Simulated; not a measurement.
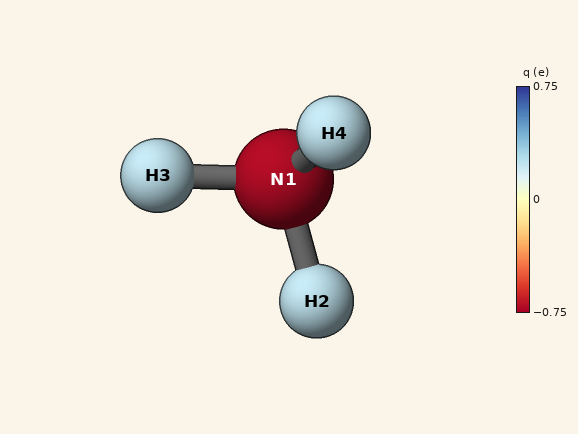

Atoms are coloured by their Mulliken charges. The computed structure is the end point of a PBE0-D4/def2-TZVP optimisation. Properties computed with RKS PBE0-D4/def2-TZVP.

Give the Mulliken charges atom by atom.

| atom | value (e) |
| --- | --- |
| N1 | −0.70 |
| H2 | 0.23 |
| H3 | 0.23 |
| H4 | 0.23 |

Mulliken values depend strongly on the basis set and can even reverse the polarity of a bond.

The PBE0-D4/def2-TZVP vibrational analysis behind this (4 atoms in its input) took 1.2 s of wall time on 4 threads of Arm Neoverse V2. The host was shared, so the time is rough. The program was a development build.
